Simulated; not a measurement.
# HfSn3O8: the cell at several levels of theory

How does the equilibrium cell of HfSn3O8 in the rutile host structure depend on the functional? It is relaxed with PBE, r2SCAN and PBEsol. This is a trial cell built on a prototype, not taken from a measured structure, and it needn't be the compound's ground state.

The runs shown are made with an electronic-structure code. PAW datasets, plane waves, zero pressure. The structure was generated, not taken from experiment, and needn't be the ground state; spin polarisation is off.

**1. The system as given**

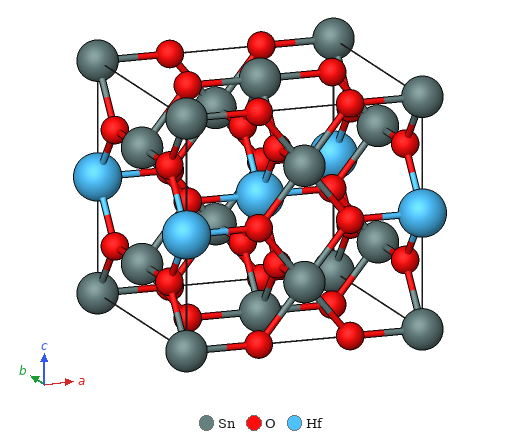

The cell seen slightly off an axis (tin teal, oxygen red, hafnium blue). The conventional cell is drawn.

As a file:

Space group Cmmm (No. 65). a = 6.904 Å, b = 6.904 Å, c = 6.572 Å, α = 90.00°, β = 90.00°, γ = 90.00°
| atom | site | symmetry | x | y | z |
| --- | --- | --- | --- | --- | --- |
| Sn | 4l | mm2 | 0.0000 | 0.5000 | 0.2500 |
| Sn | 2a | mmm | 0.0000 | 0.0000 | 0.0000 |
| O | 8n | m.. | 0.0000 | 0.1940 | 0.2500 |
| O | 4g | 2mm | 0.1940 | 0.5000 | 0.0000 |
| Hf | 2d | mmm | 0.0000 | 0.0000 | 0.5000 |
| O | 4h | 2mm | 0.1940 | 0.5000 | 0.5000 |

**2. Relaxation with PBE**

Contents of input.yaml:

```yaml
crystal:
  lattice:
    - [3.45193456, -3.45193456, 0.0]
    - [3.45193456, 3.45193456, 0.0]
    - [0.0, 0.0, 6.57245862]
  atoms:
    - { symbol: Sn, position: [0.5, 0.5, 0.25] }
    - { symbol: Sn, position: [0.0, 0.0, 0.0] }
    - { symbol: O, position: [0.1940277, 0.1940277, 0.25] }
    - { symbol: O, position: [0.8059723, 0.8059723, 0.25] }
    - { symbol: O, position: [0.6940277, 0.3059723, 0.0] }
    - { symbol: O, position: [0.3059723, 0.6940277, 0.0] }
    - { symbol: Sn, position: [0.5, 0.5, 0.75] }
    - { symbol: Hf, position: [0.0, 0.0, 0.5] }
    - { symbol: O, position: [0.1940277, 0.1940277, 0.75] }
    - { symbol: O, position: [0.8059723, 0.8059723, 0.75] }
    - { symbol: O, position: [0.6940277, 0.3059723, 0.5] }
    - { symbol: O, position: [0.3059723, 0.6940277, 0.5] }
kpoints:
  mp_grid: { grid: [6, 6, 4] }
hamiltonian:
  xc: pbe
scf:
  occupations: { method: fermi_dirac, width: 0.02 }
relax:
  f_tol: 0.005
  cell: {}
output:
  write_density: true
  write_potential: true
  elf: true
  volumetric_format: npy
```

Log:

```text
Engine: dft, x86_64-unknown-linux-gnu
Pseudopotentials: kind: paw
Pseudopotential: Sn, paw, valence charge 14, recommended cutoff 420 eV (normal), Sn.paw
Pseudopotential: O, paw, valence charge 6, recommended cutoff 420 eV (normal), O.paw
Pseudopotential: Hf, paw, valence charge 26, recommended cutoff 420 eV (normal), Hf.paw
Functional definition: PBE
  parameter kappa = 0.804
  parameter beta = 0.06672455060314922
  exchange = pbe_x(kappa = kappa, mu = beta*pi^2/3)
  correlation = pbe_c(beta = beta)
Crystal: 12 atoms, lattice volume = 156.633 Å³
Basis set: ecut = 420 eV, 3049 PW (Γ), exchange–correlation on 72×72×90 points (8 copies of the dense FFT grid, shifted against one another)
Bands: 70, of which v1, the nominal top of the filled ones, is band 58 counted from 1 (57 counted from 0)
Symmetry: 8 space group operations
Space group: Cmmm (ITA 65), of the structure as read, at distance tolerance 5.4e-5 Å
k-points: 39 of 144
Non-local potential: Sn, projectors of the file, l = 0: 2, l = 1: 2, l = 2: 2, l = 3: 2
Non-local potential: O, projectors of the file, l = 0: 2, l = 1: 2, l = 2: 1
Non-local potential: Hf, projectors of the file, l = 0: 3, l = 1: 2, l = 2: 2, l = 3: 3
PAW form: soft (Blöchl's): semilocal exchange-correlation on the pseudo side does not see the compensation charge
PAW one-centre angular grid: Sn, 590 points (default); XC on 64 Gauss nodes
PAW one-centre angular grid: O, 110 points (default); XC on 64 Gauss nodes
PAW one-centre angular grid: Hf, 590 points (default); XC on 64 Gauss nodes
Initial density: superposition of atomic densities (neutral atoms: chi_scale 0, normalization atom), corrected by the library's trained network
Initial wavefunctions: pseudopotential atomic-orbital guess
Functional: x = pbe(κ = 0.804, μ = 0.2195149727645171), c = pbe(β = 0.06672455060314922)
SCF iter   1: F=—  HF=-38338.283703 eV  |F-HF|=—  |Δ(HF+E_count)|=         —  Δρ=2.41e-3  dr2=6.36e-3  ethr=1.77e-3  ⟨swp⟩=5.9  Hψ=10539  notcnv=0  defer=25
preconditioner: auto → Resta (q_TF=auto, 2.595 Å⁻¹)  ε∞=4.0  [insulator: Δε(μ)=1.350 eV  Ē_g=18.233 eV  σ=0.020 eV  W_gap=1.00  n_scr=40 (ndim 8)  ℏωp=31.7 eV  f_vac=0.056  D(μ)=0.00/eV (n_scr^D=0)  ε∞_Penn≈4.0]
SCF iter   2: F=—  HF=-38338.286818 eV  |F-HF|=—  |Δ(HF+E_count)|=   3.12e-3  Δρ=1.30e-3  dr2=1.57e-3  ethr=5.48e-6  ⟨swp⟩=2.1  Hψ=5456  notcnv=0  defer=206
SCF iter   3: F=—  HF=-38338.287619 eV  |F-HF|=—  |Δ(HF+E_count)|=   8.01e-4  Δρ=6.61e-4  dr2=5.35e-4  ethr=1.36e-6  ⟨swp⟩=2.0  Hψ=3756  notcnv=0  defer=206
SCF iter   4: F=—  HF=-38338.287862 eV  |F-HF|=—  |Δ(HF+E_count)|=   2.43e-4  Δρ=1.30e-4  dr2=2.21e-5  ethr=4.61e-7  ⟨swp⟩=2.0  Hψ=3591  notcnv=0  defer=206
SCF iter   5: F=—  HF=-38338.288156 eV  |F-HF|=—  |Δ(HF+E_count)|=   2.93e-4  Δρ=4.54e-5  dr2=2.93e-6  ethr=1.91e-8  ⟨swp⟩=2.0  Hψ=4688  notcnv=0  defer=206
SCF iter   6: F=—  HF=-38338.288158 eV  |F-HF|=—  |Δ(HF+E_count)|=   2.50e-6  Δρ=2.38e-5  dr2=7.56e-7  ethr=2.52e-9  ⟨swp⟩=2.0  Hψ=4705  notcnv=0  defer=206
SCF iter   7: F=—  HF=-38338.288158 eV  |F-HF|=—  |Δ(HF+E_count)|=   1.27e-7  Δρ=1.15e-5  dr2=2.02e-7  ethr=6.51e-10  ⟨swp⟩=2.0  Hψ=4027  notcnv=0  defer=206
SCF iter   8: F=-38338.288158 eV  HF=-38338.288158 eV  |F-HF|=7.21e-9  |Δ(HF+E_count)|=   1.01e-8  Δρ=2.53e-6  dr2=1.29e-8  ethr=8.62e-11  ⟨swp⟩=12.3  Hψ=25900  notcnv=0
SCF 1 converged in 8 iterations: F = -38338.288158 eV  dr2 = 1.29e-8
relax step   1: F+E_penalty+E_count = -38338.28815835 eV  Δ(F+E_penalty+E_count) = +0.000e0 eV  max|allowed force component| = 1.483e-1 eV/Å  Δτ_max = 0.0000 Å  P = -5.349 GPa  Ω = 156.633 Å³  (8 SCF iters, dr2 threshold 1.00e-7 eV, accepted)
[... from here on, the SCF cycles and remarks between the steps are left out ...]
relax step   2: F+E_penalty+E_count = -38338.38987358 eV  Δ(F+E_penalty+E_count) = -1.017e-1 eV  max|allowed force component| = 1.224e-1 eV/Å  Δτ_max = 0.0098 Å  P = +0.647 GPa  Ω = 151.788 Å³  energy of the carried Pulay correction = +2.364e-2 eV  (7 SCF iters, dr2 threshold 1.20e-6 eV, accepted)
relax step   3: F+E_penalty+E_count = -38338.39119097 eV  Δ(F+E_penalty+E_count) = -1.317e-3 eV  max|allowed force component| = 2.868e-2 eV/Å  Δτ_max = 0.0070 Å  P = +0.064 GPa  Ω = 152.156 Å³  energy of the carried Pulay correction = +2.182e-2 eV  (6 SCF iters, dr2 threshold 1.20e-6 eV, accepted)
relax step   4: F+E_penalty+E_count = -38338.39108709 eV  Δ(F+E_penalty+E_count) = +1.039e-4 eV  max|allowed force component| = 6.924e-3 eV/Å  Δτ_max = 0.0018 Å  P = -0.026 GPa  Ω = 152.246 Å³  energy of the carried Pulay correction = +2.137e-2 eV  (5 SCF iters, dr2 threshold 1.73e-7 eV, accepted)
relax step   5: F+E_penalty+E_count = -38338.39116679 eV  Δ(F+E_penalty+E_count) = -7.970e-5 eV  max|allowed force component| = 1.240e-3 eV/Å  Δτ_max = 0.0003 Å  P = +0.000 GPa  Ω = 152.231 Å³  energy of the carried Pulay correction = +2.144e-2 eV  (5 SCF iters, dr2 threshold 6.42e-9 eV, accepted)
relax step   6: F+E_penalty+E_count = -38338.37324338 eV  Δ(F+E_penalty+E_count) = +1.792e-2 eV  max|allowed force component| = 1.041e-3 eV/Å  Δτ_max = 0.0000 Å  P = -0.203 GPa  Ω = 152.231 Å³  stress off target by 2.46e-1 GPa  SCF on the basis re-selected at this cell (its energy is not comparable with the rows above)  (7 SCF iters)
relax step   7: F+E_penalty+E_count = -38338.37411391 eV  Δ(F+E_penalty+E_count) = -8.705e-4 eV  max|allowed force component| = 1.274e-3 eV/Å  Δτ_max = 0.0002 Å  P = -0.003 GPa  Ω = 152.073 Å³  energy of the carried Pulay correction = +7.669e-4 eV  (5 SCF iters, dr2 threshold 1.52e-7 eV, accepted)
relax step   8: F+E_penalty+E_count = -38338.37311750 eV  Δ(F+E_penalty+E_count) = +9.964e-4 eV  max|allowed force component| = 1.323e-3 eV/Å  Δτ_max = 0.0000 Å  P = -0.008 GPa  Ω = 152.073 Å³  stress off target by 9.89e-3 GPa  SCF on the basis re-selected at this cell (its energy is not comparable with the rows above)  (6 SCF iters)
basis re-selected at this cell: Δ(F+E_penalty+E_count) = +9.964e-4 eV, ΔP = -0.005 GPa vs the last step (what re-selecting the basis moved, of the pressure what is left beyond the Pulay correction that the steps carried, after the strain that the cell walked since its last selection, with what the two solves' SCF thresholds leave and, on support functions, any second-order correction that the steps lacked; it is no measure of the basis error at this ecutwfc). This SCF's stress stands 9.89e-3 GPa from its target on what of the cell is left free (relax.cell.stress_tol is 5.00e-2 GPa) and its largest allowed force component is 1.32e-3 eV/Å (relax.f_tol is 5.00e-3 eV/Å): within both
SCF converged after 6 iterations
Free energy (F): -38338.373118 eV
Harris-Foulkes:  -38338.373118 eV  (|F-HF|=7.28e-12)
Internal energy: -38338.373118 eV  (E = F + TS)
E sigma→0 (E₀):  -38338.373118 eV
Fermi energy:    10.380846 eV
--- Per-component energies (eV) ---
  E_band       = -342.662898
  E_kinetic    = 2386.548274
  E_local      = -11647.633505  (includes V_loc(G=0)·N_el)
  E_nonlocal   = -946.138951
  E_hartree    = 5570.662166
  E_xc         = -2026.748553
  E_vxc        = -1295.934883  (∫ρ·V_xc dr)
  E_paw        = -20636.072068  (= ΣΔE_a)
  E_vpaw       = 19.152422  (= ΣTr[D̂ρ^β])
  E_aug_tail   = 0.019744  (compensation charges beyond the density's cutoff)
  E_ewald      = -11039.010225
  E_smearing   = -0.000000  (= −TS)
  E_closure    = 0.000000  (closes the sum)
  Σ components = -38338.373118   (vs F -38338.373118, Δ=0.00e0)
--- Forces (eV/Å), atoms counted from 1 ---
  atom   1  Sn     0.00000000     0.00000000    -0.00132325
  atom   2  Sn     0.00000000     0.00000000     0.00000000
  atom   3  O     -0.00003777     0.00000000    -0.00008100
  atom   4  O      0.00003777     0.00000000    -0.00008100
  atom   5  O      0.00000000    -0.00019735     0.00000000
  atom   6  O      0.00000000     0.00019735     0.00000000
  atom   7  Sn     0.00000000     0.00000000     0.00132325
  atom   8  Hf     0.00000000     0.00000000     0.00000000
  atom   9  O     -0.00003777     0.00000000     0.00008100
  atom  10  O      0.00003777     0.00000000     0.00008100
  atom  11  O      0.00000000    -0.00029117     0.00000000
  atom  12  O      0.00000000     0.00029117     0.00000000
  max |Σ_I F_I| component: 2.22e-18 eV/Å
--- Stress (GPa, compression-positive) ---
       -0.008036       0.000000       0.000000
        0.000000      -0.009892       0.000000
        0.000000       0.000000      -0.005813
  P = ⅓ Tr σ = -0.0079 GPa (-0.079 kbar)
--- Band table (eV; the first three rows and the last of 39) ---
  k-point 0: bands = ["-51.0125", "-19.8675", "-19.8163", "-19.7318", "-11.3109", "-11.2004", "-10.9890", "-10.8012", "-10.7839", "-10.5785", "-10.5752", "-10.5619", "-10.5001", "-10.4901", "-10.4660", "-10.4404", "-10.4368", "-10.3886", "-10.3827", "-8.8537", "-7.6434", "-7.1673", "-7.0485", "-6.9778", "-6.6948", "-6.1053", "-5.8696", "-0.8783", "-0.8779", "-0.8632", "-0.8435", "-0.8347", "-0.8330", "-0.8134", "1.6912", "2.7510", "4.3139", "5.2945", "5.3739", "5.6590", "5.8799", "6.0359", "6.1069", "6.2365", "6.7529", "6.7747", "6.9110", "7.6706", "7.8286", "7.8777", "8.0442", "8.1698", "8.2797", "8.3413", "8.5028", "8.9052", "8.9146", "9.5589", "11.2024", "13.3358", "15.1739", "15.4713", "15.4819", "15.7053", "16.3291", "17.0034", "17.8427", "19.0274", "19.1066", "19.4807"]
[... 3 lines left out ...]
--- Relaxed structure (6 steps of the walk, 6 accepted, 2 SCFs on fresh bases) ---
  F+E_penalty+E_count = -38338.37311750 eV   max|allowed force component| = 1.323e-3 eV/Å   (the final SCF, on the basis selected at the relaxed cell)
  cell:  # Å, volume = 152.0729 Å³
    - [3.418640522638649, -3.43010293185366, 0.0]
    - [3.418640522638649, 3.43010293185366, 0.0]
    - [0.0, 0.0, 6.484271899550889]
  atoms:
    - { symbol: Sn, position: [0.5, 0.5, 0.24948920426993973] }
    - { symbol: Sn, position: [-8.997237402049038e-21, 3.517101893528259e-20, -2.2338526977404592e-20] }
    - { symbol: O, position: [0.19441733538744768, 0.19441733538744768, 0.25007845455407607] }
    - { symbol: O, position: [0.8055826646125523, 0.8055826646125523, 0.25007845455407607] }
    - { symbol: O, position: [0.6946959140346044, 0.3053040859653955, -2.2338526977404592e-20] }
    - { symbol: O, position: [0.3053040859653955, 0.6946959140346044, -2.2338526977404592e-20] }
    - { symbol: Sn, position: [0.5, 0.5, 0.7505107957300601] }
    - { symbol: Hf, position: [-8.997237402049038e-21, 3.517101893528259e-20, 0.49999999999999994] }
    - { symbol: O, position: [0.19441733538744768, 0.19441733538744768, 0.7499215454459239] }
    - { symbol: O, position: [0.8055826646125523, 0.8055826646125523, 0.7499215454459239] }
    - { symbol: O, position: [0.6934201272441268, 0.30657987275587306, 0.49999999999999994] }
    - { symbol: O, position: [0.30657987275587306, 0.6934201272441268, 0.49999999999999994] }
```

Wall time 19 s (1 × NVIDIA H100 80GB HBM3 with 2 threads of AMD EPYC 7R13 (Zen 3), shared host); peak host memory 1.1 GiB.

The steps:

```
step  energy change (meV/atom)  largest force (eV/Å)  pressure (GPa)  volume (Å³/atom)
   1                       0.0                0.1483           -5.35            13.053
   2                      -8.5                0.1224            0.65            12.649
   3                      -8.6                0.0287            0.06            12.680
   4                      -8.6                0.0069           -0.03            12.687
   5                      -8.6                0.0012            0.00            12.686
   6                      -7.1                0.0010           -0.20            12.686
   7                      -7.2                0.0013            0.00            12.673
   8                      -7.1                0.0013           -0.01            12.673
```

Steps 6, 8 solve the same cell on a plane-wave basis chosen anew, so the energy can jump there without a move.

The table lists every geometry solved, with passes on a fresh basis, whose energies don't compare exactly with the rows above.

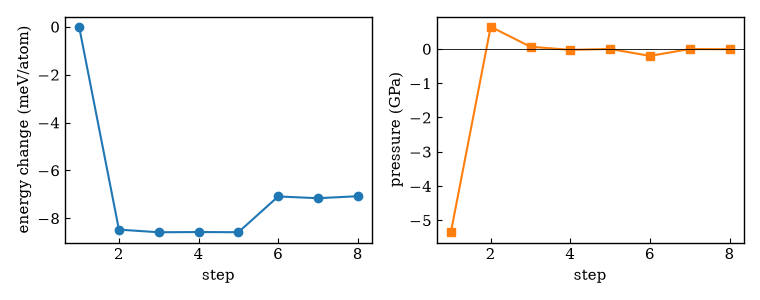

How energy and pressure fell into place.

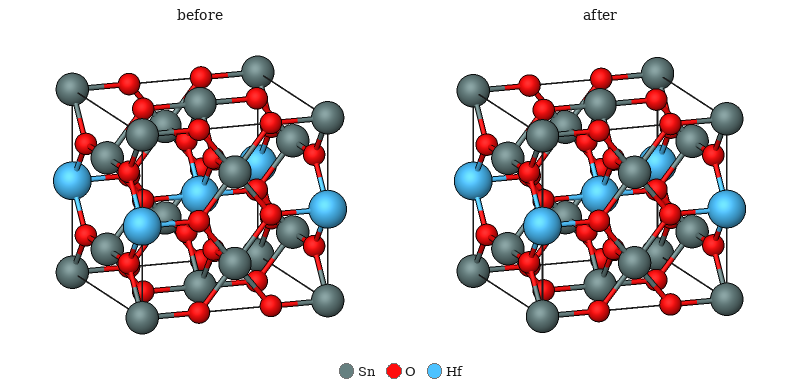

The cell before (left) and after (right), drawn at the same scale.

|  | before | after | change |
| --- | --- | --- | --- |
| a (Å) | 6.904 | 6.837 | -0.96 % |
| b (Å) | 6.904 | 6.860 | -0.63 % |
| c (Å) | 6.572 | 6.484 | -1.34 % |
| volume (Å³/atom) | 13.053 | 12.673 | -2.91 % |
| shortest distance (Å) | 2.112 | 2.089 | -1.09 % |
| space group | Cmmm | Cmmm | same |

Axes a, b and c in the maps are those of this run's conventional cell (a, b, c = 6.837, 6.860, 6.484 Å).

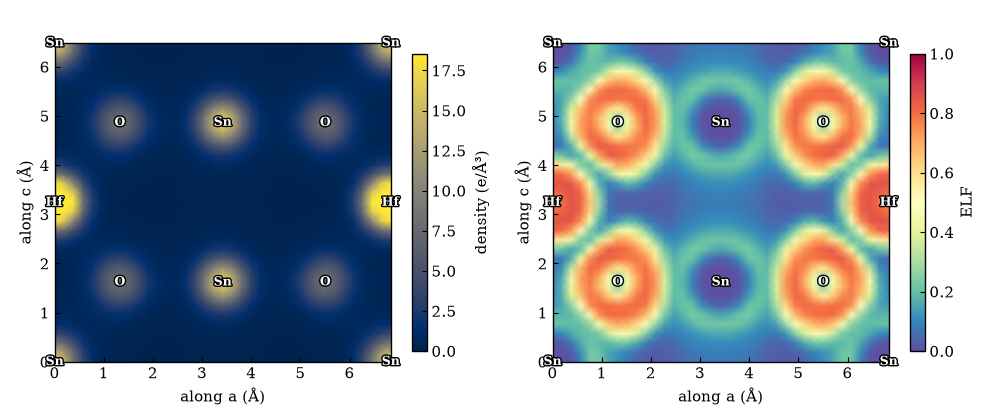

Density (left) and ELF (right) in a lattice plane of the grid's cell (edges 6.84 and 6.48 Å, at 0.000 of the third edge), which holds Sn and O and Hf. Only atoms in the plane are labelled; the density scale stops at 18.55 e/Å³. Both are smooth fields of the valence electrons: close to the nuclei they are not physical.

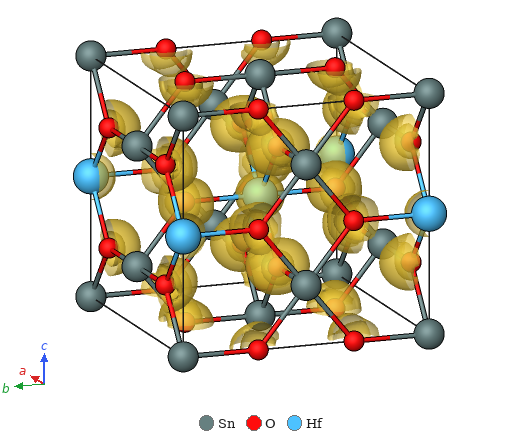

Surface of ELF = 0.78, drawn in one cell.

Outside the cores ELF peaks at 0.86 beside O, off the lines to its neighbours, 0.6 Å from O; 0.84 in the shell around O, 0.6 Å from O.

(Continued in part 2 of 3.)
